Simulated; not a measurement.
A series of calculations on CH₁₁NSi₃

## 1. Relaxation

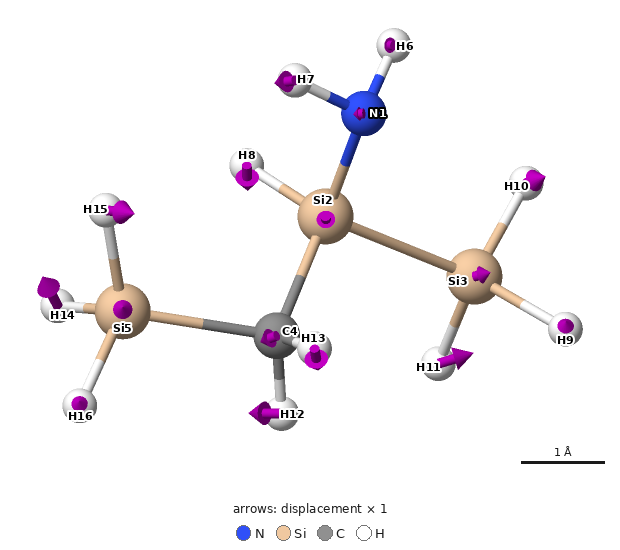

A relaxation of CH$_{11}$NSi$_{3}$. The starting structure is drawn; purple arrows show the displacements, at their true length. The two geometries are superimposed by the best rigid fit.

A ball-and-stick model, seen at a tilt.

The run was meant to prepare an end point of a later path (inversion) calculation, from a guessed geometry; whether the relaxed structure still is that end point isn't judged here.

All numbers below come from RKS BLYP-D4/STO-3G.

Input file:
```yaml
crystal:
  periodic: [false, false, false]
  atoms:
    - { symbol: "N", position_ang: [0.4439, 1.7504, -0.8533] }
    - { symbol: Si, position_ang: [0.4226, 0.14, -0.4317] }
    - { symbol: Si, position_ang: [2.5261, -0.5497, 0.2697] }
    - { symbol: C, position_ang: [-0.6936, -0.2091, 0.9269] }
    - { symbol: Si, position_ang: [-2.4346, -0.4624, 0.1651] }
    - { symbol: H, position_ang: [1.0799, 1.9957, -1.5988] }
    - { symbol: H, position_ang: [-0.4794, 2.0434, -1.2675] }
    - { symbol: H, position_ang: [0.1534, -0.5698, -1.6879] }
    - { symbol: H, position_ang: [2.9399, 0.1735, 1.5788] }
    - { symbol: H, position_ang: [3.5615, -0.2469, -0.7529] }
    - { symbol: H, position_ang: [2.5306, -2.0164, 0.5606] }
    - { symbol: H, position_ang: [-0.4643, -1.1236, 1.4833] }
    - { symbol: H, position_ang: [-0.8278, 0.6165, 1.6519] }
    - { symbol: H, position_ang: [-2.4804, -1.6246, -0.7002] }
    - { symbol: H, position_ang: [-2.8761, 0.7285, -0.5745] }
    - { symbol: H, position_ang: [-3.4246, -0.6681, 1.2749] }
basis:
  gaussian: { orbitals: STO-3G }
hamiltonian:
  xc: blyp
  dispersion: d4
relax:
  f_tol: 0.015
  max_steps: 40
```

Launched with:
```bash
dft run input.yaml --threads 1 --pin off --max-ram 2048MiB --backend cpu --events-out ev --progress --plain --runs-dir out
```

Q: What happened in the run?

A: H14 moves most after the best rigid fit: 0.61 Å. Largest moves by element: H 0.61 Å, Si 0.27 Å, C 0.27 Å, N 0.14 Å. Some distances before and after: N1–Si2 1.665 → 1.816 Å, Si2–C4 1.793 → 1.894 Å, Si3–H9 1.552 → 1.454 Å, N1–H6 1.010 → 1.070 Å. Among the angles between lasting bonds that change: C4–Si2–H8 116.1° → 107.1°, Si2–N1–H6 115.5° → 107.1°, N1–Si2–H8 104.7° → 112.7°. Among other motions, groups turn about Si2–C4 by about 25°. Over 16 accepted moves (17 points after the start) the energy falls by 0.932 eV. Largest force component: 3.7 eV/Å at the start, 0.006 eV/Å at the end. The line search rejected the trial step at point 16 of the run, counted from 0. The run took 46 s on 1 thread of Intel(R) Xeon(R) 6975P-C (Granite Rapids) (shared host), peak memory 0.15 GiB.

Limits of the set-up: STO-3G is a minimal basis, so the numbers are rough.

## 2. Relaxation

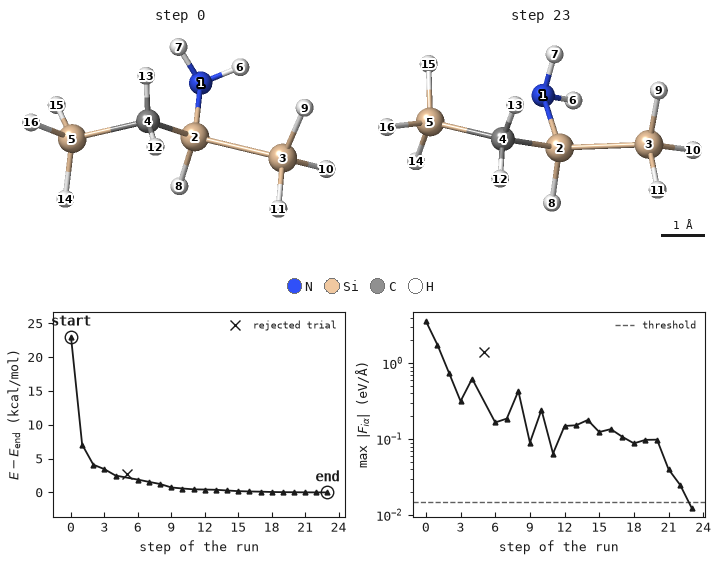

First and last geometry of a relaxation of CH₁₁NSi₃, with the history of the run. A ball-and-stick model, seen from a free direction.

The run was meant to prepare an end point of a later path (inversion) calculation, from a guessed geometry; whether the relaxed structure still is that end point isn't judged here.

All numbers below come from an electronic-structure code, RKS BLYP-D4/STO-3G.

Input file:
```yaml
crystal:
  periodic: [false, false, false]
  atoms:
    - { symbol: "N", position_ang: [0.4439, 1.7504, -0.8533] }
    - { symbol: Si, position_ang: [0.4226, 0.14, -0.4317] }
    - { symbol: Si, position_ang: [2.5261, -0.5497, 0.2697] }
    - { symbol: C, position_ang: [-0.6936, -0.2091, 0.9269] }
    - { symbol: Si, position_ang: [-2.4346, -0.4624, 0.1651] }
    - { symbol: H, position_ang: [1.33931, 2.21001, -0.76708] }
    - { symbol: H, position_ang: [-0.14347, 2.32093, -0.19044] }
    - { symbol: H, position_ang: [0.1534, -0.5698, -1.6879] }
    - { symbol: H, position_ang: [2.9399, 0.1735, 1.5788] }
    - { symbol: H, position_ang: [3.5615, -0.2469, -0.7529] }
    - { symbol: H, position_ang: [2.5306, -2.0164, 0.5606] }
    - { symbol: H, position_ang: [-0.4643, -1.1236, 1.4833] }
    - { symbol: H, position_ang: [-0.8278, 0.6165, 1.6519] }
    - { symbol: H, position_ang: [-2.4804, -1.6246, -0.7002] }
    - { symbol: H, position_ang: [-2.8761, 0.7285, -0.5745] }
    - { symbol: H, position_ang: [-3.4246, -0.6681, 1.2749] }
basis:
  gaussian: { orbitals: STO-3G }
hamiltonian:
  xc: blyp
  dispersion: d4
relax:
  f_tol: 0.015
  max_steps: 40
output:
  orbitals: {}
```

Command:
```bash
dft run input.yaml --threads 1 --pin off --max-ram 2048MiB --backend cpu --events-out ev --progress --plain --runs-dir out
```

### Read the history and describe the run.

It converged. The largest move after the best rigid fit is that of H6, 1.25 Å. Largest moves by element: H 1.25 Å, N 0.51 Å, C 0.45 Å, Si 0.40 Å. Near-neighbour distances that change, for instance: N1–Si2 1.665 → 1.812 Å, Si2–C4 1.793 → 1.893 Å, Si3–H9 1.552 → 1.456 Å, N1–H6 1.010 → 1.069 Å. Among the angles between lasting bonds that change: Si2–N1–H6 115.5° → 107.8°, N1–Si2–C4 112.8° → 105.6°, C4–Si2–H8 116.1° → 109.1°. Among other motions, groups turn about N1–Si2 by about 60°, Si2–C4 by about 45°. The energy falls by 23.0 kcal/mol in 22 accepted moves (23 points after the start). Largest force component: 3.6 eV/Å at the start, 0.012 eV/Å at the end. The line search rejected the trial step at point 5 of the run, counted from 0.

```json
{"step": "0", "E − E(0), kcal/mol": "0.00", "largest force component, eV/Å": "3.5929", "note": ""}
{"step": "1", "E − E(0), kcal/mol": "-15.95", "largest force component, eV/Å": "1.7460", "note": ""}
{"step": "2", "E − E(0), kcal/mol": "-18.92", "largest force component, eV/Å": "0.7466", "note": ""}
{"step": "3", "E − E(0), kcal/mol": "-19.60", "largest force component, eV/Å": "0.3165", "note": ""}
{"step": "4", "E − E(0), kcal/mol": "-20.54", "largest force component, eV/Å": "0.6253", "note": ""}
{"step": "5", "E − E(0), kcal/mol": "-20.31", "largest force component, eV/Å": "1.3983", "note": "rejected"}
{"step": "6", "E − E(0), kcal/mol": "-21.14", "largest force component, eV/Å": "0.1659", "note": ""}
{"step": "7", "E − E(0), kcal/mol": "-21.47", "largest force component, eV/Å": "0.1865", "note": ""}
{"step": "8", "E − E(0), kcal/mol": "-21.79", "largest force component, eV/Å": "0.4301", "note": ""}
{"step": "9", "E − E(0), kcal/mol": "-22.30", "largest force component, eV/Å": "0.0901", "note": ""}
{"step": "10", "E − E(0), kcal/mol": "-22.45", "largest force component, eV/Å": "0.2431", "note": ""}
{"step": "11", "E − E(0), kcal/mol": "-22.58", "largest force component, eV/Å": "0.0647", "note": ""}
{"step": "12", "E − E(0), kcal/mol": "-22.61", "largest force component, eV/Å": "0.1491", "note": ""}
{"step": "13", "E − E(0), kcal/mol": "-22.64", "largest force component, eV/Å": "0.1524", "note": ""}
{"step": "14", "E − E(0), kcal/mol": "-22.75", "largest force component, eV/Å": "0.1788", "note": ""}
{"step": "15", "E − E(0), kcal/mol": "-22.84", "largest force component, eV/Å": "0.1241", "note": ""}
{"step": "16", "E − E(0), kcal/mol": "-22.89", "largest force component, eV/Å": "0.1355", "note": ""}
{"step": "17", "E − E(0), kcal/mol": "-22.92", "largest force component, eV/Å": "0.1073", "note": ""}
{"step": "18", "E − E(0), kcal/mol": "-22.97", "largest force component, eV/Å": "0.0881", "note": ""}
{"step": "19", "E − E(0), kcal/mol": "-22.99", "largest force component, eV/Å": "0.0979", "note": ""}
{"step": "20", "E − E(0), kcal/mol": "-23.00", "largest force component, eV/Å": "0.0984", "note": ""}
{"step": "21", "E − E(0), kcal/mol": "-23.02", "largest force component, eV/Å": "0.0400", "note": ""}
{"step": "22", "E − E(0), kcal/mol": "-23.03", "largest force component, eV/Å": "0.0249", "note": ""}
{"step": "23", "E − E(0), kcal/mol": "-23.03", "largest force component, eV/Å": "0.0124", "note": ""}
```

Limits of the set-up: STO-3G is a minimal basis, so the numbers are rough.

## 3. Path

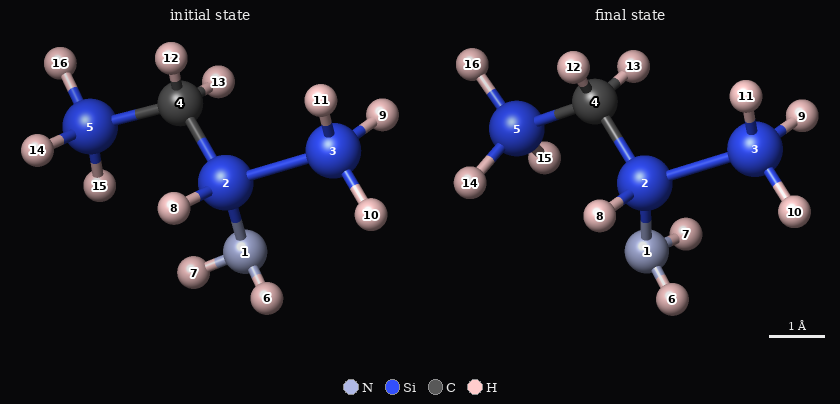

The two relaxed end points of a path for CH11NSi3. Style: ball-and-stick. Shown at a tilt.

Method: RKS BLYP-D4/STO-3G.

Set-up: 5 movable images; climbing image; force threshold 0.05 eV/Å; iteration limit 60.

Start:
```xyz
16

N     0.3525    1.6609   -0.9186
Si    0.5409   -0.0843   -0.4531
Si    2.6509   -0.3741    0.3396
C    -0.7870   -0.4474    0.8476
Si   -2.5642   -0.2334    0.2427
H     1.0472    1.8524   -1.7095
H    -0.5809    1.7507   -1.4342
H     0.3054   -1.0016   -1.5781
H     2.8683    0.3644    1.5735
H     3.6420    0.0728   -0.6285
H     2.9106   -1.7798    0.6135
H    -0.6581   -1.4844    1.2122
H    -0.6228    0.2102    1.7214
H    -2.8332   -1.1546   -0.8510
H    -2.7786    1.1202   -0.2453
H    -3.5159   -0.4948    1.3123
```

End:
```xyz
16

N    -0.0178    1.3018   -1.3371
Si    0.5121   -0.2292   -0.5244
Si    2.6173   -0.2515    0.3717
C    -0.7963   -0.5827    0.7976
Si   -2.5494   -0.1331    0.2437
H     0.6751    1.5097   -2.1246
H     0.1722    2.1135   -0.6668
H     0.4271   -1.2477   -1.5659
H     2.7561    0.7438    1.4251
H     3.6301    0.0437   -0.6320
H     2.9415   -1.5479    0.9506
H    -0.7586   -1.6563    1.0630
H    -0.5591   -0.0297    1.7261
H    -2.8327   -0.6927   -1.0681
H    -2.7211    1.3095    0.1994
H    -3.5192   -0.6739    1.1861
```

What barrier does the band find between them, and by what path?

Answer. The energy climbs by 2.49 kcal/mol to image 2 and then falls by 3.71 kcal/mol, so the end point sits at −1.22 kcal/mol. The motion is an umbrella inversion at N1. No bond forms or breaks between the ends. Bond angles that change up to the highest image, for instance: Si2–N1–H7 107.1° → 124.3°, Si2–N1–H6 107.1° → 123.5°. The band converged in 26 iterations, with a climbing image at the top. At the top, the vibrational analysis gives one imaginary mode (370i cm⁻¹), as a transition state must have.

Energies of the converged images:

| image | path (Å) | E (kcal/mol) |
| --- | --- | --- |
| 0 | 0.00 | 0.00 |
| 1 | 1.20 | 1.24 |
| 2 | 2.39 | 2.49 |
| 3 | 2.86 | -0.04 |
| 4 | 3.32 | -0.98 |
| 5 | 3.78 | -1.16 |
| 6 | 4.24 | -1.22 |

The geometry at the top of the path:

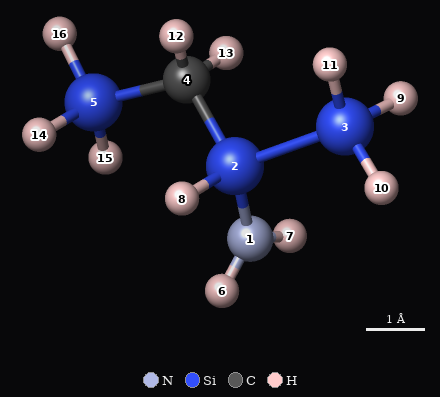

Limits of the set-up: STO-3G is a minimal basis, so the numbers are rough.

The run took 4.3 min on 1 thread of Intel(R) Xeon(R) 6975P-C (Granite Rapids) (shared host), peak memory 0.13 GiB.
